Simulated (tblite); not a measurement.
**Polarizability calculation of C₃H₈FNSi**

- system: C₃H₈FNSi, SMILES CC(=N)[SiH](C)F
- method: GFN2-xTB, R-SCC (tblite 0.8.0)

The geometry was optimised with GFN2-xTB.

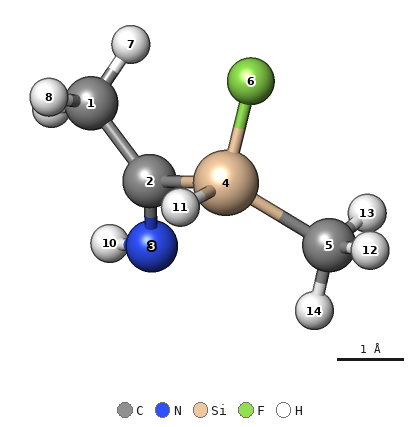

**Figure 1.** The structure as given in the input (ball-and-stick view, seen at a tilt; atoms are numbered from 1 in the order of the input). Bond lengths as drawn: C–C 1.50 Å, C–H 1.08 to 1.09 Å, C–N 1.26 Å, C–Si 1.89 to 1.90 Å, F–Si 1.63 Å, H–N 1.02 Å and H–Si 1.46 Å.

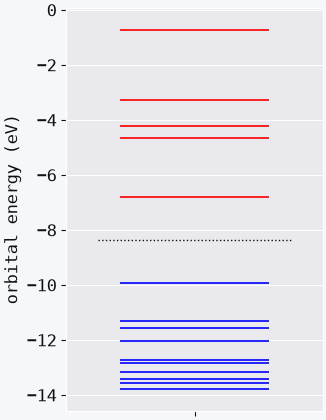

**Figure 2.** Orbital energies near the frontier; the dotted line parts filled from empty levels, and levels within 0.02 eV of each other stand side by side. Highest filled −9.93 eV, lowest empty −6.79 eV, 3.14 eV apart.

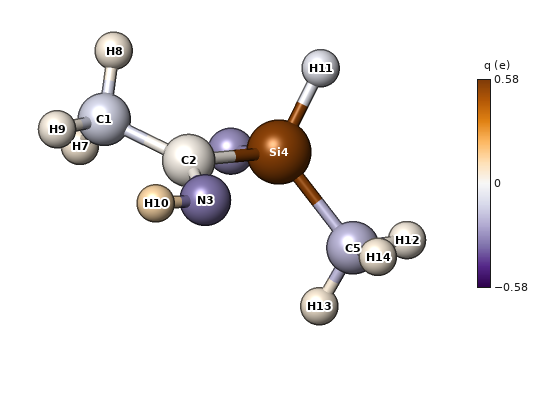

**Figure 3.** Mulliken charges, as the colour of each atom (ball-and-stick view, seen at a tilt; atoms are numbered from 1 in the order of the input). By element: C −0.20 to +0.02, N −0.33, Si +0.56, F −0.28 and H −0.06 to +0.13 e.

The input and output of the run follow.

## The input (job.py)
```python
"""GFN2-xTB finite-field polarizability"""
import json
import numpy as np
from tblite.interface import Calculator
from tblite.library import ffi
from tblite.interface import symbols_to_numbers

symbols = list(map(str, np.loadtxt("molecule.xyz", skiprows=2, usecols=0, dtype=str, ndmin=1)))
numbers = np.array(symbols_to_numbers(symbols))
positions = np.loadtxt("molecule.xyz", skiprows=2, usecols=(1, 2, 3), ndmin=2) / 0.529177210903

def dipole(field):
    xtb = Calculator("GFN2-xTB", numbers, positions, charge=0, uhf=0)
    xtb.set("verbosity", 0)
    xtb.set("accuracy", 0.01)
    xtb.add("electric-field", ffi.new("double[3]", list(field)))
    return xtb.singlepoint()

F = 0.001  # field step, atomic units
wfn = dipole([0.0, 0.0, 0.0])
alpha = np.array([(dipole(F * v).get('dipole') - dipole(-F * v).get('dipole')) / (2 * F) for v in np.eye(3)])
print(f"E = {wfn.get('energy'):.8f} Eh")
print("polarizability tensor (bohr^3)")
for row in alpha:
    print("".join(f"{v:12.4f}" for v in row))
w = np.linalg.eigvalsh((alpha + alpha.T) / 2)
print("principal values", np.round(w, 3), " isotropic %.3f" % w.mean())
out = {k: np.asarray(wfn.get(k)).tolist() for k in ("energy", "gradient", "charges", "dipole", "orbital-energies", "orbital-occupations")}
out.update(symbols=symbols, positions=(positions * 0.529177210903).tolist(), alpha=alpha.tolist())
json.dump(out, open("results.json", "w"))
```

## File molecule.xyz
```
14

C     -2.081771    -0.433311     0.022745
C     -0.754383     0.040450     0.538669
N     -0.466331     0.208535     1.755620
Si     0.607006     0.436123    -0.732353
C      2.331199     0.115812    -0.038182
F      0.343553    -0.594472    -1.962682
H     -1.937269    -1.329128    -0.578538
H     -2.510056     0.329455    -0.625791
H     -2.776835    -0.648828     0.834989
H     -1.218934    -0.007825     2.413959
H      0.406522     1.741699    -1.351990
H      3.103244     0.418734    -0.739592
H      2.474362    -0.939974     0.177803
H      2.479692     0.662731     0.886491
```

Run as:
```bash
python job.py
```

## What the program printed
```
E = -19.90678137 Eh
polarizability tensor (bohr^3)
     56.0028      2.6704     -1.9761
      2.6703     38.5719     -0.6370
     -1.9761     -0.6372     54.7707
principal values [38.165 53.387 57.794]  isotropic 49.782
```

## Key numbers

- outcome: converged
- total energy: −19.906781 hartree
- basis functions: 37
- largest force: 0.003 eV/Å
- HOMO: −9.93 eV
- LUMO: −6.79 eV
- dipole moment: 0.93 D
- hardware: 1 thread of AMD EPYC (Zen 3), 189 GiB of memory available, shared host
- peak memory: 0.11 GiB

Time and hardware: the tblite run behind this (14 atoms in its input) took 0.38 s of wall time on one thread of AMD EPYC (Zen 3). The machine was shared with other jobs.
